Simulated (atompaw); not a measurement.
# Pseudopotential generation for Li: PAW (atompaw), PBEsol

Do these settings give a usable potential? It is generated, then checked for scattering, ghosts and hardness.

Program: atompaw 4.2.0.5. Reference atom: PBEsol, scalar-relativistic, spherical and spin-unpolarised. All values are calculated.

## (1) The design

Typed settings, in words:

```json
{
  "element": "lithium (Li, Z = 3)",
  "type": "PAW",
  "frozen core": "none",
  "valence charge": "3",
  "reference configuration": "1s2 2s0 2p1",
  "partial waves": "1s (bound): rc 0.60 bohr; 2s (bound, empty): rc 0.95 bohr; 2p (bound): rc 3.00 bohr; 2p channel at 1.75 Ry: rc 3.00 bohr",
  "local potential": "bessel scheme, radius 2.95 bohr",
  "core correction": "not asked for",
  "augmentation charge": "besselshape compensation charge, radius 2.75 bohr; PAW radius 3.00 bohr; waves and projectors: custom polynom vanderbiltortho"
}
```

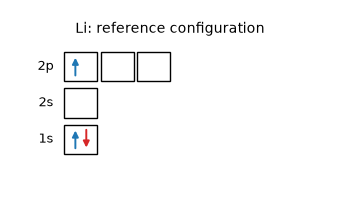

The outer shells as boxes. The arrows follow Hund's rule for the drawing; the calculation itself is spin-unpolarised.

An earlier all-electron run gives the scale for the radii.

All-electron outer shells of the reference configuration (PBEsol, scalar-relativistic, ld1.x):

```tsv
shell	level (eV)	outermost node (bohr)	outermost maximum (bohr)
1s	-52.92	–	0.36
2s	-3.29	0.83	3.16
2p	-1.54	–	3.96
```

## (2) Generation

File Li.input:

```
Li 3
GGA-PBESOL scalarrelativistic loggrid 1500 logderivrange -6 5 276
2 2 0 0 0 0
2 0 0
2 1 1
0 0 0
v
v
v
1
3.00 2.75 2.95 2.45
n
y
1.75
n
custom polynom vanderbiltortho besselshape
bessel
0.60
0.95
3.00
3.00
PWSCFOUT
UPFDX 0.0125d0 UPFXMIN -7.d0 UPFZMESH 3.d0
END
```

Launch:

```
$ atompaw < Li.input > Li.log
```

What the program wrote to the file Li (summary file):

```text
 Completed calculations for Li (AE)

 Exchange-correlation type: GGA, Perdew-Burke-Ernzerhof modified (PBEsol)

 Radial integration grid is logarithmic 
 r0 =   2.3230853E-03 h =   6.9692560E-03   n =      1500 rmax =   8.0000000E+01

 Scalar relativistic calculation

 AEatom converged in  30 iterations
   nz     =   3.00
   delta  =       5.528572780161E-17

 All Electron Orbital energies:         
  n  l      occupancy      energy
  1  0      2.0000000E+00 -3.8898479E+00
  2  0      0.0000000E+00 -2.4174461E-01
  2  1      1.0000000E+00 -1.1303633E-01

 Total energy
   Total                    :      -14.64618941242669

 ---
 Completed calculations for Li (SC)

 Exchange-correlation type: GGA, Perdew-Burke-Ernzerhof modified (PBEsol)

 Radial integration grid is logarithmic 
 r0 =   2.3230853E-03 h =   6.9692560E-03   n =      1500 rmax =   8.0000000E+01

 Scalar relativistic calculation

 SCatom converged in   1 iterations
   nz     =   3.00
   delta  =       7.671590023885E-19

 Valence Electron Orbital energies:         
  n  l      occupancy      energy
   1  0      2.0000000E+00 -3.8898479E+00
   2  0      0.0000000E+00 -2.4174461E-01
   2  1      1.0000000E+00 -1.1303633E-01

 Total energy
   Total                    :      -14.64618941242781
   Valence                  :      -14.64618941242780

 PAW parameters: 
       lmax =            1
         rc =    3.0004496019213001     
        irc =         1029
   rc_shape =    2.7595387180808513     
    rc_vloc =    2.9588857606856043     
    rc_core =    2.4509612369736411     
   Vloc: truncated form - Vps(r)=A.sin(qr)/r for r<rc
   Projector type: polynomial pseudization + Vanderbilt ortho.
   Bessel compensation charge shape zeroed at   2.7595E+00

 Number of basis functions     4
 No.   n  nodes  l      Energy         Cp coeff         Occ
  1    1    0    0   -0.3889848E+01 -0.3586892E+00  0.2000000E+01
  2    2    1    0   -0.2417446E+00 -0.2104677E+02  0.0000000E+00
  3    2    0    1   -0.1130363E+00  0.5078220E+03  0.1000000E+01
  4  999    1    1    0.1750000E+01  0.2351332E+02  0.0000000E+00

 Eigenvalues of overlap operator (in the basis of projectors):
    1        1.75316355E+00
    2        2.30214234E+00
    3        3.87198195E+01
    4        1.12628727E+02

 Orbital leakage outside PAW augmentation regions
   orb  is_core?  %out_of_sphere
   1 0    F           0.01
   2 0    F          67.96
   2 1    F          79.61

 Summary of PAW energies
   Total valence energy     :    -14.64618923713269
   Smooth energy            :      9.04527114752012
   One center               :    -23.69146038465281
   Smooth kinetic           :     10.80544154200291
   Vloc energy              :     -0.26884108698680
   Smooth exch-corr         :     -2.88195744118942
   One-center xc            :     -0.48573882173434
```

It took 1.5 s on 1 thread of Intel Xeon 6975P-C, shared host.

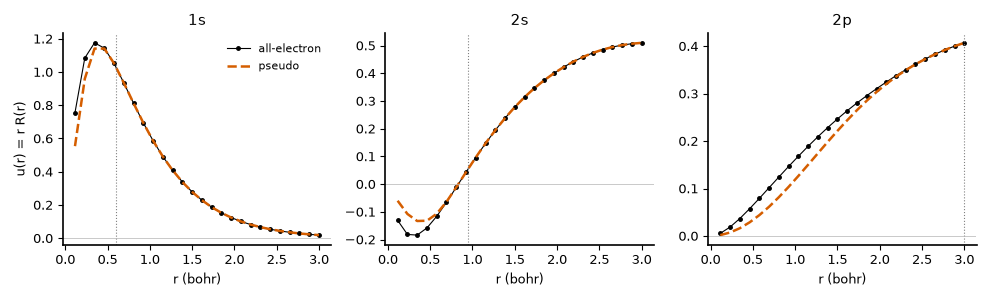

All-electron and pseudo partial waves (1s, 2s, 2p), with the matching radii dotted. The curves join 26 sampled radii.

## (3) Scattering by logarithmic derivatives

Taken from the files of the generation run. The phase is arctan(r·u′/u) with u = r·R, unwrapped, with energies in Ry. A pole is an energy at which the radial function vanishes at the test radius. The pseudo phase is shifted by a multiple of π to meet the all-electron one at the reference energy. Levels narrower than the energy grid can be missing from the poles. The last column is the largest difference on the grid between −1 and +1 Ry.

| channel | radius (bohr) | reference (Ry) | poles AE | poles PS | window around the reference with phases within 0.05 rad (Ry) | largest difference near zero (rad) |
| --- | --- | --- | --- | --- | --- | --- |
| s | 3.00 | -0.24 | -3.90, 0.96 | -3.90, 0.98 | below 2.2 | 0.005 |
| p | 3.00 | -0.11 | 0.89, 4.61 | 0.89, 4.78 | the whole range | 0.000 |

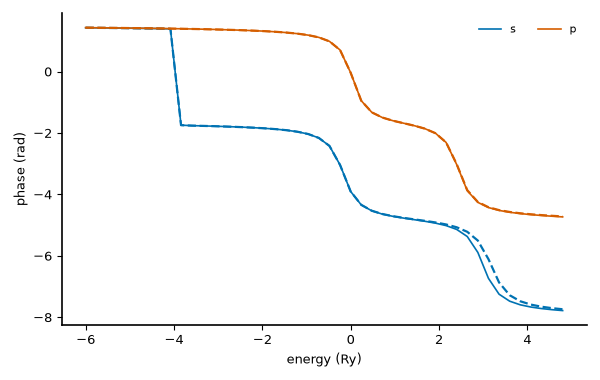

All-electron (solid) and pseudo (dashed) phases against energy.

## (4) Cutoff and ghost test in a Bessel basis

A separate test, outside the generator: the pseudo-atom's Hamiltonian at the reference potential is diagonalised in spherical Bessel functions j_l(qr) that vanish at 20 bohr, with q² up to the cutoff.

All-electron valence levels (Ry): 1s -3.8898, 2s -0.2417, 2p -0.1130. The lowest levels of each channel (Ry) by cutoff; the last column sums, over occupied levels, occupation times the distance from the level at 400 Ry. A positive value at high cutoff is not a bound level.

```tsv
cutoff (Ry)	s #1	s #2	p #1	d #1	f #1	Σ f·Δε (mRy)
8	-1.4803	-0.1653	-0.1130	0.0217	0.0805	4819.2
15	-2.2668	-0.2100	-0.1130	0.0217	0.0805	3246.2
30	-3.2448	-0.2380	-0.1130	0.0217	0.0805	1290.0
45	-3.6211	-0.2414	-0.1130	0.0217	0.0805	537.4
60	-3.7789	-0.2417	-0.1130	0.0217	0.0805	221.8
90	-3.8702	-0.2417	-0.1130	0.0217	0.0805	39.3
120	-3.8869	-0.2417	-0.1130	0.0217	0.0805	6.0
140	-3.8892	-0.2417	-0.1130	0.0217	0.0805	1.3
160	-3.8896	-0.2417	-0.1130	0.0217	0.0805	0.6
200	-3.8896	-0.2417	-0.1130	0.0217	0.0805	0.5
400	-3.8898	-0.2417	-0.1130	0.0217	0.0805	0.0
```

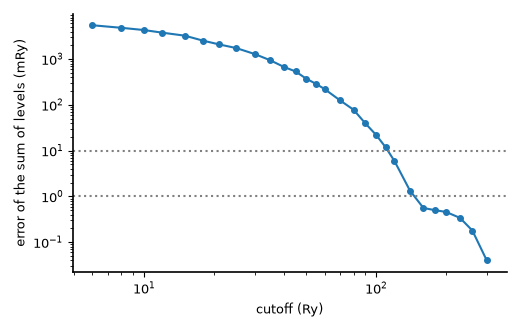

Occupation-weighted error of the valence levels against the cutoff; the dotted lines mark 10 and 1 mRy.

The sum stays within 10 mRy from 120 Ry and within 1 mRy from 160 Ry. The sum leaves out empty levels, which can need more. Ghost test: no level below the all-electron spectrum of its channel (s, p, d, f tested).

## (5) Outcome

| quantity | value |
| --- | --- |
| cutoffs for 10 and 1 mRy, occupied levels | 120 Ry and 160 Ry |
| bound ghosts | none found |
| largest phase difference near zero energy, channels read | 0.005 rad |
| lowest eigenvalue of the overlap (Bessel basis) | 0.768 (s) |
| share of valence orbitals outside the PAW sphere | 1s 0 %, 2s 68 %, 2p 80 % |
| UPF file | written |

**Reading.** By its cutoff, 120 Ry for the looser tolerance, it is hard. The slowest occupied level is 1s: taken alone it needs 140 Ry to come within 1 mRy, against 6 Ry or less for 2p. The Bessel-basis test finds no level below the valence levels. Near zero energy the phases of the channels with partial waves agree within 0.005 rad. All of this concerns the isolated atom, not yet a solid.
